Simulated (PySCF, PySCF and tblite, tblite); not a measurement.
**2-hydroxyethyl acetate (C₄H₈O₃): a path driven as rotation about a bond, and NMR exchange**

Aim: the barrier and rate of rotation about a bond in 2-hydroxyethyl acetate (C₄H₈O₃) (`CC(=O)OCCO`), and what it does to NMR lines.

Computed with tblite 0.8.0 (tight binding) and PySCF 2.14.0 (DFT, with response routines of our own); each step states its level. Atoms count from 0 throughout.

## 1. The starting structure

15 atoms, charge 0, multiplicity 1; geometry from: force field or distance geometry start.

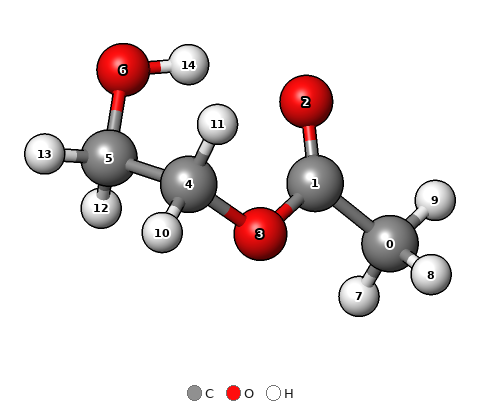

The starting geometry (carbon grey, oxygen red, hydrogen white), atoms numbered.

## 2. GFN2-xTB relaxation, start minimum

What the job is given:

```
{"job": {"xc": "GFN2-xTB", "basis": "xTB", "kind": "relax"}, "charge": 0, "multiplicity": 1}
C      2.368000     0.571800     0.596300
C      0.866000     0.420400     0.620000
O      0.099200     1.261000     1.040700
O      0.513900    -0.785600     0.114400
C     -0.894500    -1.112400     0.149100
C     -1.677100    -0.322100    -0.915400
O     -2.152200     0.922900    -0.405900
H      2.716100     0.571000    -0.433500
H      2.835900    -0.231000     1.171400
H      2.627500     1.529900     1.057200
H     -0.957400    -2.180200    -0.094200
H     -1.295800    -0.964200     1.153200
H     -1.060800    -0.111300    -1.782300
H     -2.548900    -0.890600    -1.227800
H     -1.444200     1.328200     0.144400
```

On the command line:

```bash
OMP_NUM_THREADS=1 python ens_run.py task.json out
```

This one command runs the whole study; its stages follow in the order run.

Output:

```text
step      E/eV     max force
  0    -676.01818    1.389
  1    -676.06916    0.507
  2    -676.08048    0.387
  3    -676.08928    0.302
  4    -676.09619    0.224
  5    -676.10051    0.156
  6    -676.10255    0.149
  7    -676.10460    0.119
  8    -676.10586    0.088
  9    -676.10682    0.096
 10    -676.10765    0.095
 11    -676.10878    0.097
 12    -676.11022    0.101
 13    -676.11158    0.075
 14    -676.11246    0.068
 15    -676.11307    0.060
 16    -676.11376    0.071
 17    -676.11454    0.063
 18    -676.11518    0.051
 19    -676.11562    0.050
 20    -676.11601    0.060
 21    -676.11654    0.072
 22    -676.11717    0.057
 23    -676.11771    0.056
 24    -676.11811    0.056
 25    -676.11852    0.057
 26    -676.11903    0.060
 27    -676.11956    0.062
 28    -676.12000    0.057
 29    -676.12032    0.038
 30    -676.12061    0.043
 31    -676.12096    0.046
 32    -676.12133    0.043
 33    -676.12169    0.045
 34    -676.12207    0.045
 35    -676.12249    0.051
 36    -676.12286    0.049
 37    -676.12314    0.040
 38    -676.12333    0.038
 39    -676.12346    0.040
 40    -676.12358    0.036
 41    -676.12370    0.025
 42    -676.12380    0.024
 43    -676.12388    0.025
 44    -676.12395    0.029
 45    -676.12403    0.029
 46    -676.12411    0.023
 47    -676.12419    0.020
 48    -676.12423    0.014
 49    -676.12426    0.014
 50    -676.12428    0.013
 51    -676.12431    0.014
 52    -676.12433    0.013
 53    -676.12435    0.012
 54    -676.12437    0.012
 55    -676.12438    0.011
 56    -676.12440    0.010
 57    -676.12441    0.007
 58    -676.12442    0.008
 59    -676.12442    0.006
 60    -676.12443    0.005
 61    -676.12443    0.004
 62    -676.12443    0.004
 63    -676.12443    0.005
 64    -676.12443    0.004
 65    -676.12444    0.003
 66    -676.12444    0.002
 67    -676.04625    1.186
 68    -676.09177    1.160
 69    -676.11759    0.521
 70    -676.12252    0.247
 71    -676.12429    0.077
 72    -676.12464    0.055
 73    -676.12491    0.049
 74    -676.12501    0.042
 75    -676.12512    0.025
 76    -676.12516    0.016
 77    -676.12518    0.012
 78    -676.12520    0.013
 79    -676.12522    0.010
 80    -676.12523    0.006
 81    -676.12523    0.006
 82    -676.12523    0.006
 83    -676.12524    0.006
 84    -676.12524    0.005
 85    -676.12524    0.004
 86    -676.12525    0.003
```

Relaxing gained 0.107 eV and moved the atoms by 0.17 Å on average (rms).

## 3. Relaxed scan, rotation

What the job is given:

```
{"job": {"xc": "GFN2-xTB", "basis": "xTB", "coordinate": [["t", [0, 1, 3, 4], 0.5], ["t", [2, 1, 3, 4], 0.5]], "kind": "drive"}, "charge": 0, "multiplicity": 1}
C      2.391088     0.548203     0.585238
C      0.892888     0.424550     0.579545
O      0.128788     1.312598     0.865463
O      0.512773    -0.796378     0.202133
C     -0.886330    -1.097468     0.166888
C     -1.663742    -0.286960    -0.884369
O     -2.320836     0.822722    -0.348710
H      2.720822     0.805606    -0.419855
H      2.845333    -0.396388     0.867723
H      2.689277     1.341611     1.263882
H     -0.919635    -2.164028    -0.056678
H     -1.323255    -0.910516     1.153912
H     -0.967462     0.006163    -1.685991
H     -2.444531    -0.915617    -1.318703
H     -1.667800     1.349093     0.144937
```

Output:

```text
point  coordinate     E/eV
  0    102.800     -676.08933
  1    117.200     -675.98433
  2    131.900     -675.82870
  3    147.000     -675.65536
  4    162.600     -675.55955
  5    178.200     -675.50259
  6    193.700     -675.50449
  7    209.000     -675.56152
  8    224.100     -675.64692
  9    238.900     -675.71065
 10    253.600     -675.74740
 11    268.300     -675.74985
```

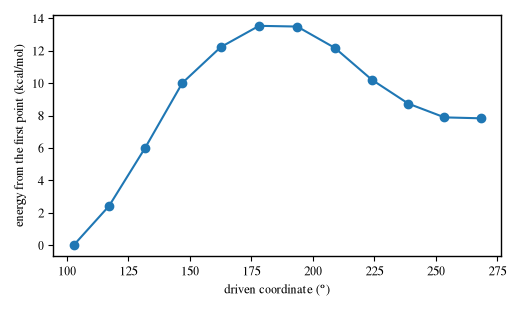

Energy along the scan.

## 4. Nudged elastic band, leg 1

The job, as its differences from that of step 3:

```diff
@@ -1,2 +1,2 @@
-{"job": {"xc": "GFN2-xTB", "basis": "xTB", "coordinate": [["t", [0, 1, 3, 4], 0.5], ["t", [2, 1, 3, 4], 0.5]], "kind": "drive"}, "charge": 0, "multiplicity": 1}
+{"job": {"xc": "GFN2-xTB", "basis": "xTB", "kind": "neb"}, "charge": 0, "multiplicity": 1}
 C      2.391088     0.548203     0.585238
```

Output:

```text
image   E - E0 / eV
  0       0.0000
  1       0.0201
  2       0.1528
  3       0.4914
  4       0.6282
  5       0.4517
  6       0.3688
```

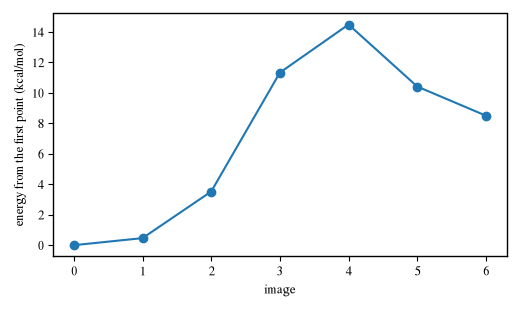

Energy along the band.

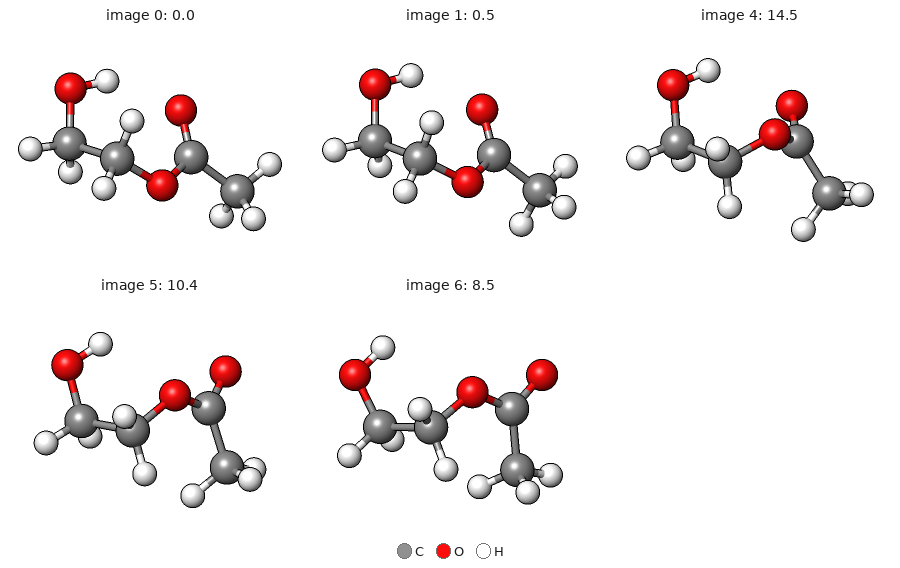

Images along the band, with energies in kcal/mol.

## 5. Saddle search, leg 1

What the job is given:

```
{"job": {"xc": "GFN2-xTB", "basis": "xTB", "kind": "saddle"}, "charge": 0, "multiplicity": 1}
C      2.192797     0.308186     0.358489
C      0.792471     0.773186     0.639276
O      0.435815     1.915622     0.621619
O     -0.075104    -0.213185     1.039812
C     -0.685939    -1.045970     0.065545
C     -1.555952    -0.217615    -0.894544
O     -2.450881     0.605955    -0.207269
H      2.206736    -0.388263    -0.477295
H      2.567866    -0.213284     1.237573
H      2.824884     1.162948     0.136864
H      0.060416    -1.621391    -0.497151
H     -1.309668    -1.725533     0.649142
H     -0.904507     0.378485    -1.553634
H     -2.157196    -0.890580    -1.510013
H     -1.941737     1.171439     0.391589
```

Output:

```text
step      E/eV     max force
  0    -675.49701   0.0217
  1    -675.49741   0.1119
  2    -675.49730   0.0339
  3    -675.49753   0.0421
  4    -675.49785   0.0171
  5    -675.49791   0.0206
  6    -675.49792   0.0010
lowest wavenumbers (cm-1): -111.5 49.6 80.0 137.5 181.1 301.8
```

Point group C1; 1 imaginary mode, 112i cm⁻¹, carried by O2, O3, C0. Steps downhill from it reached both ends.

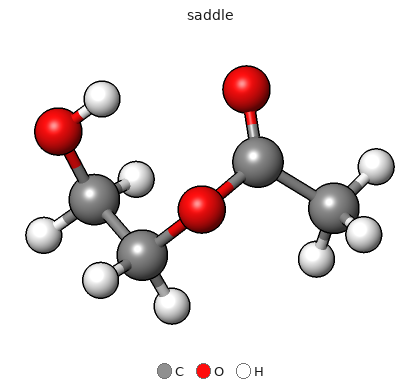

The saddle point.

## 6. Shieldings, start: PBE0/pcSseg-1

What the job is given:

```
{"job": {"kind": "nmr", "xc": "PBE0", "basis": "pcSseg-1", "pop": false}, "charge": 0, "multiplicity": 1}
C      2.391088     0.548203     0.585238
C      0.892888     0.424550     0.579545
O      0.128788     1.312598     0.865463
O      0.512773    -0.796378     0.202133
C     -0.886330    -1.097468     0.166888
C     -1.663742    -0.286960    -0.884369
O     -2.320836     0.822722    -0.348710
H      2.720822     0.805606    -0.419855
H      2.845333    -0.396388     0.867723
H      2.689277     1.341611     1.263882
H     -0.919635    -2.164028    -0.056678
H     -1.323255    -0.910516     1.153912
H     -0.967462     0.006163    -1.685991
H     -2.444531    -0.915617    -1.318703
H     -1.667800     1.349093     0.144937
```

Output:

```text
coarse grid: 12568 points
cycle   1  E = -382.1967891433  dE =  1.060e+00  |g| = 1.016e+00  |ddm| = 3.268e+00
cycle   2  E = -381.8842253880  dE =  3.126e-01  |g| = 1.664e+00  |ddm| = 1.743e+00
cycle   3  E = -382.3692801554  dE = -4.851e-01  |g| = 2.748e-01  |ddm| = 1.238e+00
cycle   4  E = -382.3824463991  dE = -1.317e-02  |g| = 8.925e-02  |ddm| = 2.180e-01
cycle   5  E = -382.3836979892  dE = -1.252e-03  |g| = 2.158e-02  |ddm| = 5.346e-02
cycle   6  E = -382.3837973026  dE = -9.931e-05  |g| = 4.851e-03  |ddm| = 1.625e-02
cycle   7  E = -382.3838018197  dE = -4.517e-06  |g| = 1.434e-03  |ddm| = 4.105e-03
final grid: 121432 points
cycle   8  E = -382.4569703622  dE = -2.249e-05  |g| = 1.484e-02  |ddm| = 2.538e-02
cycle   9  E = -382.4569174150  dE =  5.295e-05  |g| = 2.279e-02  |ddm| = 2.078e-02
cycle  10  E = -382.4570092426  dE = -9.183e-05  |g| = 2.251e-03  |ddm| = 1.301e-02
cycle  11  E = -382.4570101426  dE = -9.000e-07  |g| = 4.595e-04  |ddm| = 1.467e-03
cycle  12  E = -382.4570101757  dE = -3.314e-08  |g| = 1.590e-04  |ddm| = 3.621e-04
cycle  13  E = -382.4570101810  dE = -5.265e-09  |g| = 2.662e-05  |ddm| = 1.244e-04
cycle  14  E = -382.4570101811  dE = -1.160e-10  |g| = 1.225e-05  |ddm| = 2.692e-05
converged SCF energy = -382.4570101811

GIAO shielding tensors (ppm)
atom      isotropic    diamagn.    paramagn.     s11        s22        s33       span
  0 C      163.451     248.676     -85.225    142.399    154.627    193.327     50.928
  1 C        6.295     252.365    -246.070    -90.103     33.798     75.190    165.292
  2 O      -90.264     404.880    -495.144   -349.315   -210.297    288.820    638.135
  3 O      103.535     402.785    -299.250    -65.074    172.267    203.411    268.485
  4 C      110.313     246.868    -136.554     79.124    112.803    139.014     59.890
  5 C      117.038     246.365    -129.327     96.595    112.544    141.974     45.379
  6 O      283.366     390.391    -107.024    246.948    276.147    327.004     80.056
  7 H       29.310      28.561       0.749     26.276     27.501     34.153      7.877
  8 H       29.506      28.664       0.843     25.260     29.045     34.215      8.955
  9 H       29.709      27.572       2.137     25.714     28.178     35.236      9.522
 10 H       27.518      30.437      -2.919     22.582     28.124     31.849      9.268
 11 H       27.247      30.928      -3.681     23.771     26.729     31.241      7.470
 12 H       27.779      31.451      -3.672     24.087     27.347     31.905      7.818
 13 H       27.664      28.922      -1.257     22.880     27.668     32.445      9.564
 14 H       27.733      33.217      -5.484     16.821     25.732     40.646     23.825
```

It took 15 s on 1 thread of AMD EPYC 7B13, shared host; peak memory 0.74 GiB.

This run: HOMO -7.53 eV, LUMO -0.03 eV; dipole 3.33 D.

(Continued in part 2 of 2.)
